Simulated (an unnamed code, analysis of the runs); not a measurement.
# Scatterers in a linear Te chain, part 3 of 5

Wanted: T(E), conductance and thermopower of the chain with each of a few defects.

unnamed code; DFT PBE, plane waves, PAW; relaxation of a chain's period (the session's first sound run).

So far, conductance of the lead as this run defines it (G₀): step 3 (the perfect wire) 3.00.

## Step 5: Transmission, 12 atoms, defect one Te replaced by Sr

This step: DFT PBE, plane waves, PAW; transmission of a junction in a chain (unnamed code).

The cell is now read as a scatterer between two semi-infinite leads, named by two sites one period apart. The scattering states in its self-consistent potential are matched to the leads' states at each energy. One point across is taken, as for a wire in vacuum.

The input, input.yaml:

```yaml
crystal:
  lattice:
    - [7.5, 0.0, 0.0]
    - [0.0, 7.5, 0.0]
    - [0.0, 0.0, 34.0562853885]
  atoms:
    - { symbol: Te, position: [0.5, 0.5, 0.0] }
    - { symbol: Te, position: [0.5, 0.5, 0.080822784] }
    - { symbol: Te, position: [0.5, 0.5, 0.161645567] }
    - { symbol: Te, position: [0.5, 0.5, 0.242468351] }
    - { symbol: Te, position: [0.5, 0.5, 0.3251681869] }
    - { symbol: Te, position: [0.5, 0.5, 0.4097819105] }
    - { symbol: Sr, position: [0.5, 0.5, 0.5] }
    - { symbol: Te, position: [0.5, 0.5, 0.5902180895] }
    - { symbol: Te, position: [0.5, 0.5, 0.6748318131] }
    - { symbol: Te, position: [0.5, 0.5, 0.757531649] }
    - { symbol: Te, position: [0.5, 0.5, 0.838354433] }
    - { symbol: Te, position: [0.5, 0.5, 0.919177216] }
kpoints:
  mp_grid: { grid: [1, 1, 4] }
scf:
  occupations: { method: fermi_dirac, width: 0.05 }
hamiltonian:
  xc: pbe
output:
  transmission:
    e_range: [-2, 2]
    de: 0.035
    kmesh: [1, 1]
    reduced_basis: true
    leads: [[11, 0]]
  dos: { projected: true, e_range: [-4, 3] }
  write_potential: true
  write_density: true
  volumetric_format: npy
  elf: true
```

Launch:

```bash
> dft run input.yaml --threads 4 --pin off --max-ram 8192MiB --backend cpu --events-out ev --progress --plain --runs-dir out
```

Numbers of over 12 decimals in the logs are rounded to 6 here.

What it wrote:

```text
[...]
Crystal: 12 atoms, lattice volume = 1915.666 Å³
Basis set: ecut = 420 eV, 37473 PW (Γ)
Bands: 112, of which v1, the nominal top of the filled ones, is band 93 counted from 1 (92 counted from 0)
Symmetry: 16 space group operations
[...]
k-points: 3 of 4
[...]
SCF iter   1: F=—  HF=-80317.544319 eV  |F-HF|=—  |Δ(HF+E_count)|=         —  Δρ=3.82e-3  dr2=8.16e0  ethr=1.77e-3  ⟨swp⟩=13.7  Hψ=1706  notcnv=0
[...]
SCF iter  13: F=-80317.373155 eV  HF=-80317.373155 eV  |F-HF|=7.31e-8  |Δ(HF+E_count)|=   6.17e-9  Δρ=1.04e-6  dr2=8.45e-8  ethr=5.38e-11  ⟨swp⟩=13.7  Hψ=1022  notcnv=0
SCF 1 converged in 13 iterations: F = -80317.373155 eV  dr2 = 8.45e-8
[...]
transmission: 43 of 258 steps passed
transmission: 86 of 258 steps passed
[...]
transmission: 258 of 258 steps passed
WARN: The output density's exchange-correlation potential varies sharply where the density is thin. Do not read a vacuum level from v_tot or v_xc, or from such a field of the output density. On a cell that repeats whose density bears no net charge and no dipole along the vacuum's axis use v_es (v_loc + v_h of the components); under efield.dipole_correction with no amplitude use v_es + v_field, which holds any externa [...]
SCF converged after 13 iterations
Free energy (F): -80317.373155 eV
[...]
Internal energy: -80317.222611 eV  (E = F + TS)
E sigma→0 (E₀):  -80317.297883 eV
Entropy (-TS):   -0.150543 eV (-12.545 meV/atom)
Fermi energy:    -2.064764 eV
[...]
--- Band table (eV) ---
  k-point 0: bands = [... 89 lower, -2.5480, -2.4617, -2.4617, -2.0393, -2.0393, -1.7469, -1.7469, -1.4206, ... 15 higher]
  k-point 1: bands = [... 89 lower, -2.4251, -2.4251, -2.3494, -2.0696, -2.0696, -1.7287, -1.7287, -1.4252, ... 15 higher]
  k-point 2: bands = [... 89 lower, -2.3885, -2.3885, -2.1354, -2.1016, -2.1016, -1.7119, -1.7119, -1.4910, ... 15 higher]
--- Transmission ---
  basis      : 497 plane waves across, 43 finite elements along
  points     : 1, standing for a mesh of 1 x 1
[...]
crystal 0  : Te1, at the sites [11, 0], period 2.7525 Å, over 19.27 Å; its Hamiltonian steps by up to 61.1 meV: too much for a lead, lay more layers or, if its atoms are ordered, name the step of that order
[...]
filled         : 34.9 meV under the level at which it is neutral
    channels       : 3.000000e0 a spin
[...]
junction   : crystal 0 to crystal 0, 0.68 to 31.98 Å
    transmission   : 4.789768e-1 a spin
    error estimate : 1.178513e-4 a spin from the reduction of the transverse basis, at the most 1.848930e-4 at 0.695000 eV
    conductance    : 6.5698e13 S/m² at 300 K (6.5674e13 on every other energy)
    error estimate : 0.0 % from the energy spacing and 0.0 % from band edges of the leads and from resonances (wavevectors taken as independent; lower de), 0.0 % from the reduction of the transverse basis, 3.7 % from the steps of its leads' Hamiltonians or their offsets (lay more layers), 1.2 % from the distance to neutral
    resistance     : 1.2801e-2 Ω µm² beyond half of each lead's own
```

It took 41 s on 4 threads of Intel Xeon Platinum 8488C (Sapphire Rapids), shared host; peak memory 3.3 GiB; 2.5 min of CPU time.

This step gave:

* energy at zero smearing: -80317.2979 eV
* transmission at the energy nearest the Fermi level, one spin: 0.4790
* step of the lead's Hamiltonian: 61.1 meV
* conductance of the junction: 0.4770 G₀

Table of transmission, one spin by energy, zero at the Fermi level:

| energy (eV) | transmission, one spin |
| --- | --- |
| -2.0000 | 0.221 |
| -1.7550 | 0.228 |
| -1.5100 | 0.256 |
| -1.2650 | 0.293 |
| -0.9850 | 0.366 |
| -0.7400 | 0.430 |
| -0.4950 | 0.449 |
| -0.2500 | 0.476 |
| -0.0050 | 0.479 |
| 0.2400 | 0.430 |
| 0.4850 | 0.431 |
| 0.7650 | 0.548 |
| 1.0100 | 0.955 |
| 1.0450 | 1.000 |
| 1.2550 | 0.0293 |
| 1.5000 | 0.0429 |
| 1.7450 | 0.0915 |

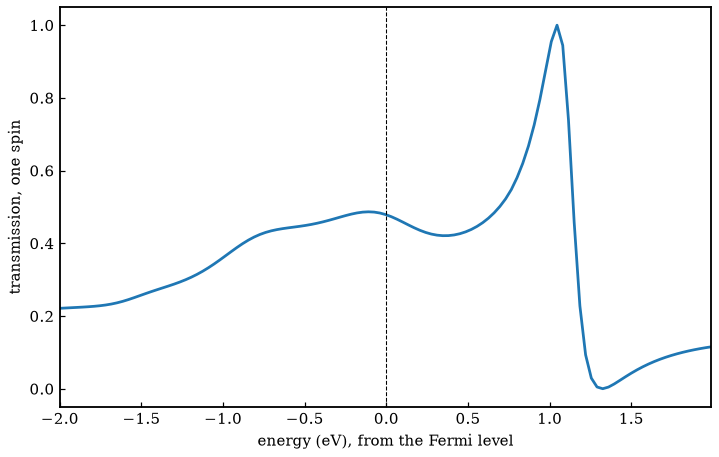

Transmission, one spin against energy.

The open channels of the lead, one spin by energy, zero at the Fermi level:

| energy (eV) | open channels of the lead, one spin |
| --- | --- |
| -2.0000 | 3 |
| -1.7550 | 3 |
| -1.5100 | 3 |
| -1.2650 | 3 |
| -0.9850 | 3 |
| -0.7400 | 3 |
| -0.4950 | 3 |
| -0.2500 | 3 |
| -0.0050 | 3 |
| 0.2400 | 3 |
| 0.4850 | 3 |
| 0.7650 | 1 |
| 1.0100 | 1 |
| 1.2550 | 1 |
| 1.5000 | 1 |
| 1.7450 | 1 |

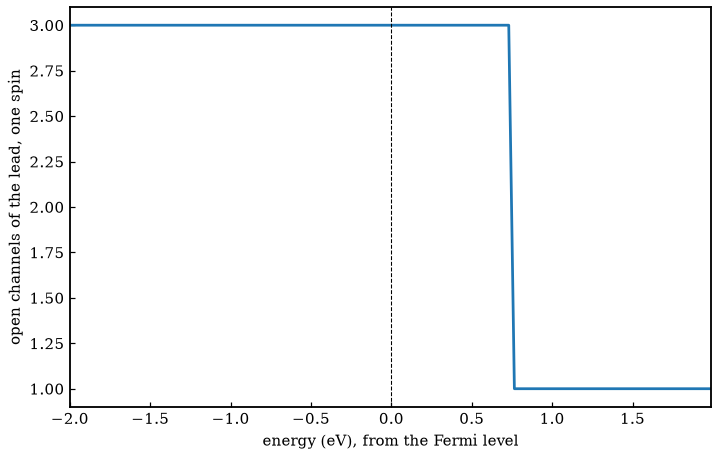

Open channels of the lead, one spin against energy.

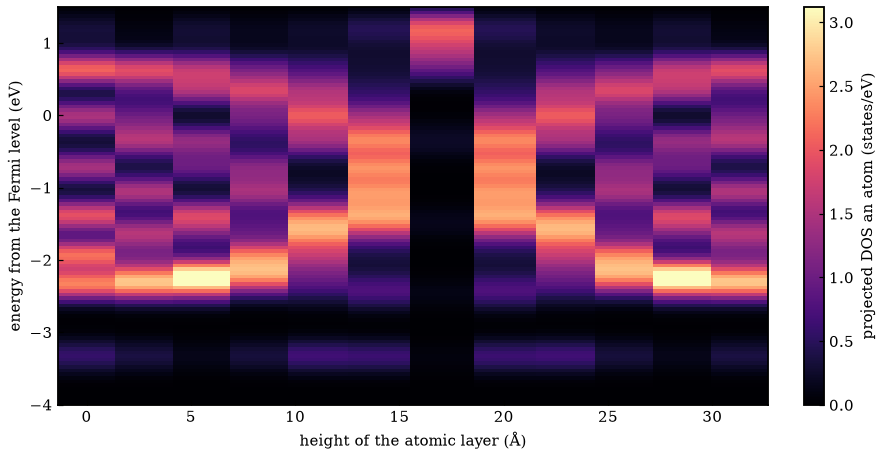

Projected DOS an atom over height of the atomic layer and energy from the Fermi level. Layers: Te Te Te Te Te Te Sr Te Te Te Te Te (hydrogen named only where alone); broadened by a Gaussian of 0.15 eV, since few k-points sample the long cell.

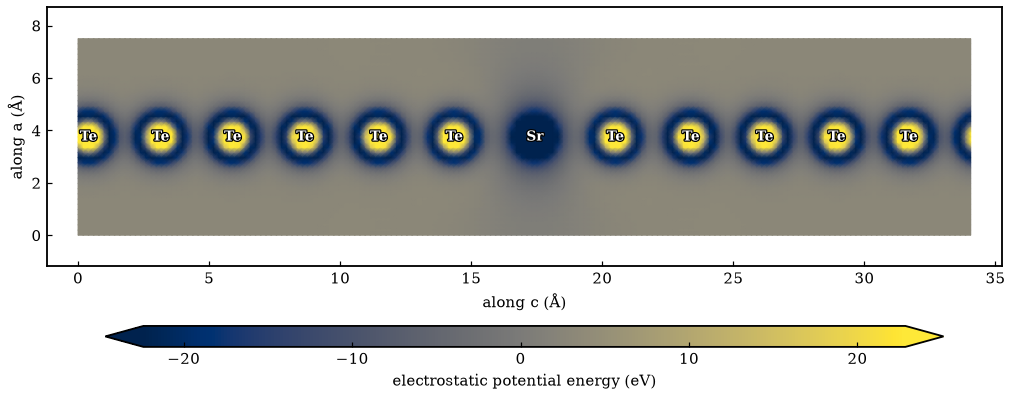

Electrostatic potential energy in the ca plane at fractional y = 0.500, with atoms of Te and Sr within 0.2 Å of it. With pseudopotentials it is smooth inside the atoms' cores, unlike the true potential.

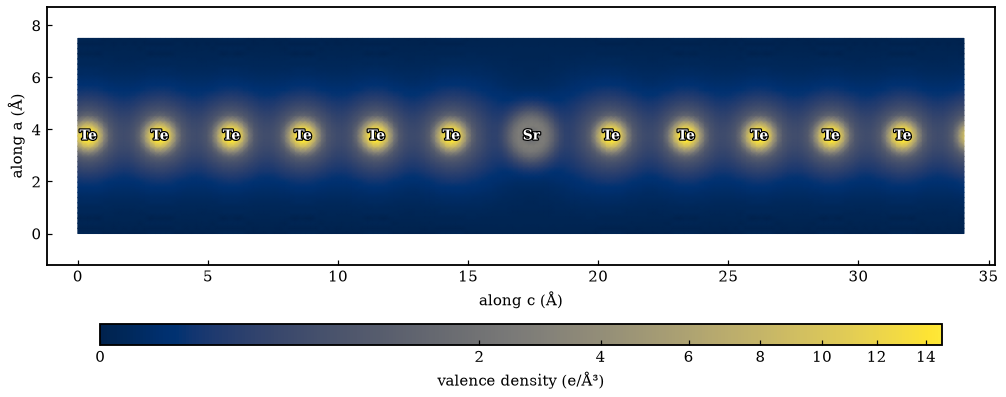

Valence density in the ca plane at fractional y = 0.500, with atoms of Te and Sr within 0.2 Å of it. It is the smooth field of the valence electrons, not physical close to the nuclei. The colour scale is stretched toward low values.

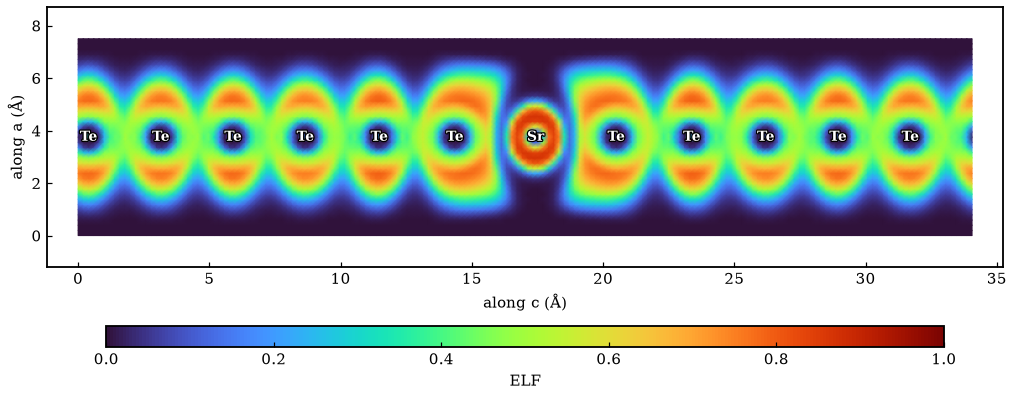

ELF in the ca plane at fractional y = 0.500, with atoms of Te and Sr within 0.2 Å of it. It is the smooth field of the valence electrons, not physical close to the nuclei.

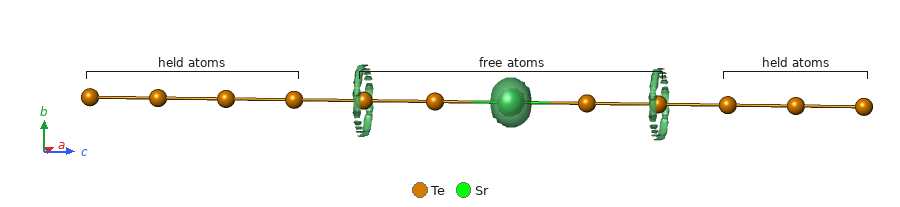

Surface of ELF = 0.79.

By hand: the program gives 6.5698 × 10^13 S/m² over the cell's cross-section of 56.25 Å² = 5.625 × 10^-19 m², so one cell conducts 3.696 × 10^-5 S. Divided by G0 = 2e²/h = 7.748 × 10^-5 S this is 0.477 G0, a resistance of 27.1 kΩ.

The conductance is 0.477 G₀, with 3 channels a spin open in the lead. The lead's Hamiltonian steps by 61.1 meV, which the program calls too much for a lead.

## Step 6: Conductance and thermopower from T(E), 12 atoms

This step: Landauer integrals over the computed T(E), interpolated linearly between its energies (analysis of the runs above).

Conductance and thermopower are moments of T(E) over the thermal window; sliding the window along E stands for a gate that leaves T(E) rigid.

This step gave:

| Quantity | Value |
| --- | --- |
| conductance at 300 K, interpolated from T(E) | 0.4768 G₀ |
| thermopower at 300 K | 2.169 μV/K |
| Lorenz number over L0 | 0.9915 |

T(E) held rigid; rough near sharp steps of T(E). Conductance at 300 K against shift of the leads' level:

```
shift of the leads' level (eV)  conductance at 300 K (G₀)
                         -1.50                      0.258
                         -1.25                      0.297
                         -1.00                      0.361
                         -0.75                      0.427
                         -0.50                      0.449
                         -0.25                      0.476
                          0.00                      0.477
                          0.25                      0.430
                          0.50                      0.436
                          0.75                      0.542
                          1.00                      0.902
                          1.25                     0.0792
                          1.50                     0.0423
```

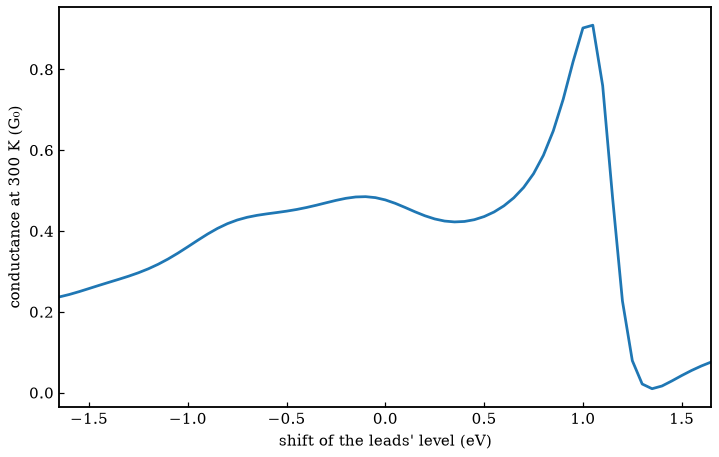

Conductance at 300 K against shift of the leads' level.

T(E) held rigid; rough near sharp steps of T(E). The thermopower at 300 K by shift of the leads' level:

```csv
shift of the leads' level (eV),thermopower at 300 K (μV/K)
-1.50,-4.38
-1.25,-4.51
-1.00,-6.43
-0.75,-2.72
-0.50,-1.23
-0.25,-1.70
0.00,2.17
0.25,2.23
0.50,-3.20
0.75,-10.8
1.00,-7.65
1.25,187
1.50,-44.8
```

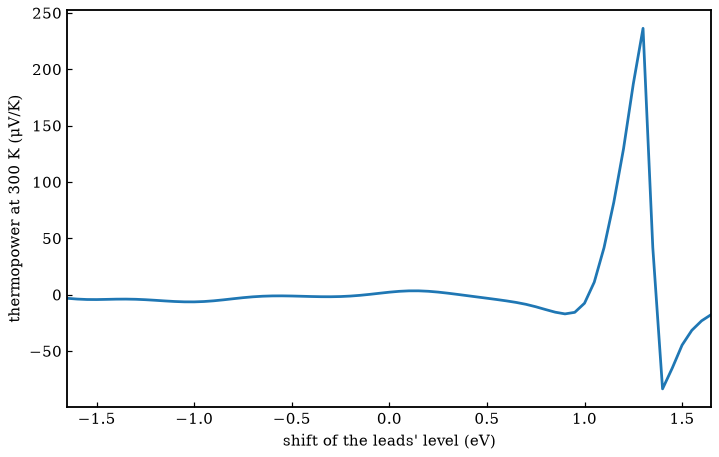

Thermopower at 300 K against shift of the leads' level.

The two levels move by half the bias each and T(E) is held rigid. Table of current from the zero-bias T(E) by bias:

| bias (V) | current from the zero-bias T(E) (μA) |
| --- | --- |
| 0.000 | 0 |
| 0.100 | 3.69 |
| 0.200 | 7.36 |
| 0.300 | 11.0 |
| 0.400 | 14.6 |
| 0.500 | 18.1 |
| 0.600 | 21.6 |
| 0.700 | 25.0 |
| 0.800 | 28.5 |
| 0.900 | 31.9 |
| 1.000 | 35.3 |
| 1.100 | 38.7 |
| 1.200 | 42.2 |
| 1.300 | 45.8 |
| 1.400 | 49.4 |
| 1.500 | 53.1 |
| 1.600 | 56.9 |
| 1.700 | 60.9 |
| 1.800 | 65.1 |
| 1.900 | 69.5 |
| 2.000 | 74.3 |

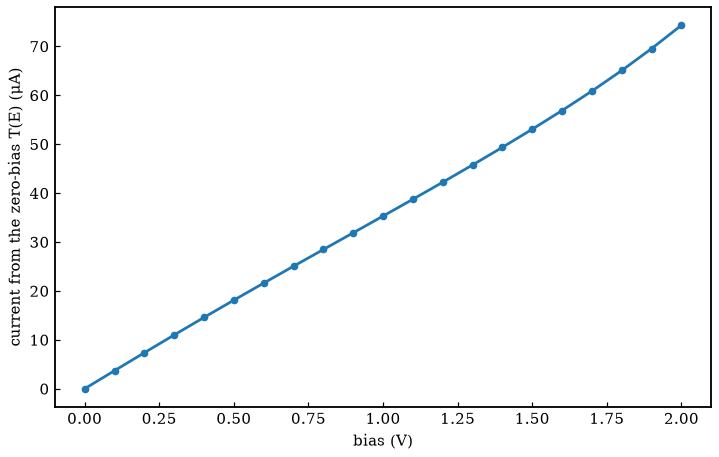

Current from the zero-bias T(E), plotted against bias.

By hand, Mott's formula: S = −(π²k²T/3e) d ln T/dE, and π²k²T/3e = 7.33 μV/K × eV at 300 K. The computed T is 0.486 at -0.075 eV and 0.466 at +0.065 eV, so d ln T/dE ≈ -0.294 per eV and S ≈ 2.16 μV/K, against 2.17 from the integrals.

The thermopower is 2.17 μV/K. The Lorenz ratio is 0.99, where the Wiedemann-Franz law gives 1. Moving the level by up to 0.1 eV either way gives 0.25 to 3.3 μV/K.

[end of part 3 of 5]

[Logs are printed without paths, hosts, clocks, repeated set-up lines and the standing remarks that a program may print on its own settings, such as how far it seeks lower states.]

[Hosts, paths, dates, database ids (printed as entryN), source tags and the programs' standing remarks are cut or masked in the printed files.]
